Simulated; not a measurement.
**C$_{2}$H$_{8}$ClFSi$_{2}$: density, localisation and related maps**

Input file:

```
crystal:
  periodic: [false, false, false]
  atoms:
    - {symbol: C, position_ang: [-0.550138, -2.059694, -1.384310]}
    - {symbol: C, position_ang: [-0.565667, -2.553822, 0.075320]}
    - {symbol: Cl, position_ang: [1.423445, -4.437213, -2.249993]}
    - {symbol: F, position_ang: [-1.553538, -4.509049, -2.381606]}
    - {symbol: Si, position_ang: [-0.350666, -3.442953, -2.612377]}
    - {symbol: Si, position_ang: [-0.792706, -1.169506, 1.341623]}
    - {symbol: H, position_ang: [-0.378262, -3.027945, -4.035994]}
    - {symbol: H, position_ang: [-1.488926, -1.528959, -1.633914]}
    - {symbol: H, position_ang: [0.262208, -1.327845, -1.550651]}
    - {symbol: H, position_ang: [-1.372860, -3.294948, 0.216979]}
    - {symbol: H, position_ang: [0.374403, -3.087093, 0.304831]}
    - {symbol: H, position_ang: [-0.797561, -1.716153, 2.732242]}
    - {symbol: H, position_ang: [-2.085658, -0.459369, 1.094132]}
    - {symbol: H, position_ang: [0.318839, -0.177031, 1.212917]}
basis:
  gaussian: {orbitals: def2-SVPD}
hamiltonian: {xc: pbe0}
output: {forces: true, orbitals: {seedname: orbitals}}
```

Launched as:

```sh
dft run input.yaml --threads 4 --pin off --max-ram 7830MiB --events-out events.jsonl --progress --plain --runs-dir runs
```

Geometry: r2SCAN-D4/def2-SVP.

Method: isolated molecule in a Gaussian basis; Kohn-Sham density functional theory, functional PBE0.

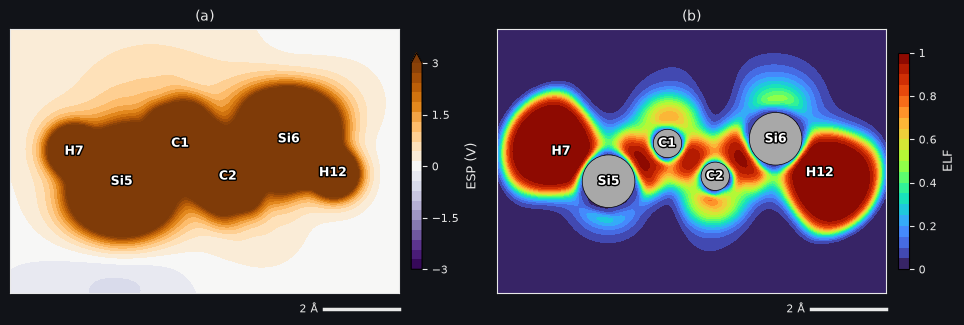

Figure 1. (a) molecular electrostatic potential; (b) electron localisation function on the plane of atoms C1, Si5 and H7. Grey discs cover the atomic cores in the ELF map.

> What does the map show?

The section cuts through C, Si and H sites. C–C (1.54 Å): the ELF peaks at about 0.95 between the atoms, as expected for a shared electron pair. C–Si (1.86 Å): the ELF peaks at about 0.95 between the atoms: a shared electron pair. Si–H (1.48 Å): the ELF climbs to about 1 towards the hydrogen, as it does in any bond to H. In this plane, outside the dense part of the molecule, the potential is most negative (−0.5 V) near Cl3, which lies off the plane.

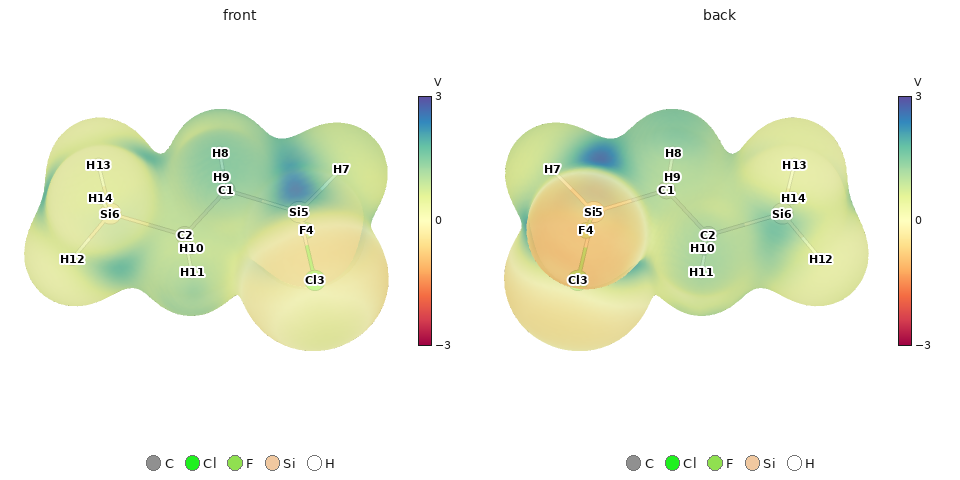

Figure 2. The molecular electrostatic potential painted on the density surface at 0.004 e/bohr³, seen from the front and from behind; the colour scale runs from red (negative) to blue (positive).

> Where is the surface potential most negative and most positive?

The most negative region (about −0.9 V) lies over F4, the most positive (about +2.4 V) over Si5. Cl3 shows a σ-hole: about +0.4 V at the tip opposite its bond, against about −0.3 V on its flanks.

> What dipole moment does the calculation give?

Its dipole moment is 1.71 D.

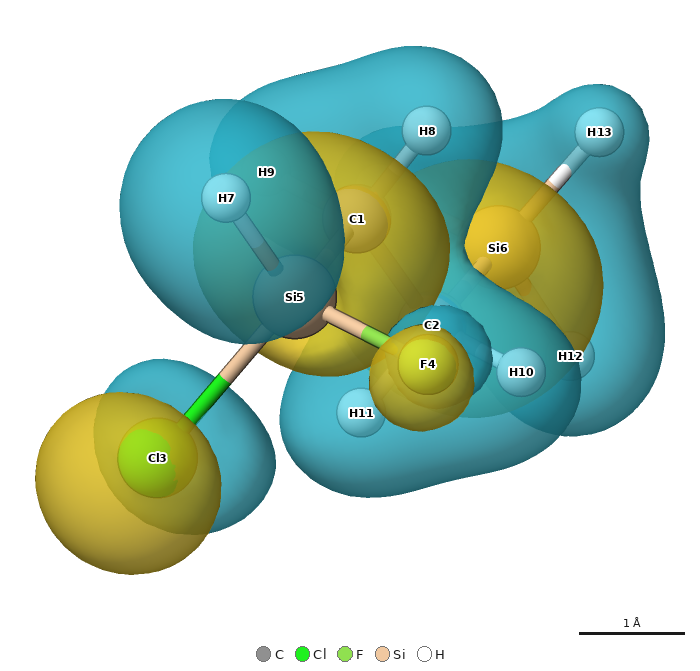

Figure 3. The HOMO at ±0.06 Å⁻³ᐟ² (yellow and cyan are the two phases), seen at an oblique angle.

> Describe this orbital and give its energy.

Its weight (Hirshfeld) is mainly on C2 (about 20 %), C1 (about 20 %), Si6 (about 15 %), Si5 (about 15 %) and Cl3 (about 5 %). Its energy is −8.40 eV.

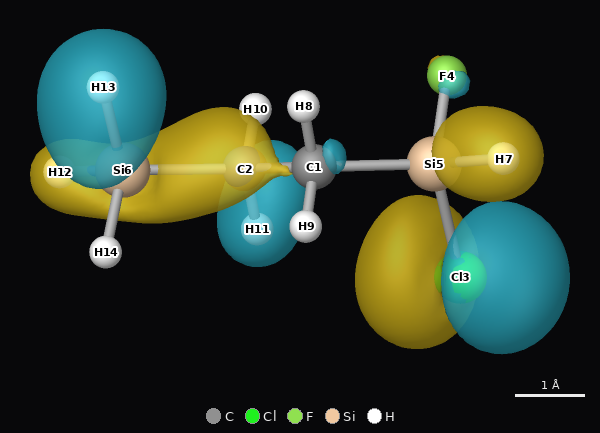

Figure 4. The HOMO−1 at ±0.1 Å⁻³ᐟ² (yellow and cyan are the two phases), seen from one side.

> Where does this orbital lie, and at what energy?

By Hirshfeld shares it lies mainly on Cl3 (about 45 %), Si6 (about 15 %), H13 (about 10 %) and C2 (about 10 %). Its energy is −9.39 eV.

The run behind this (14 atoms in its input) took 6.3 s on 4 threads of Arm Neoverse V1. The host was shared with other jobs. The program was a development build.
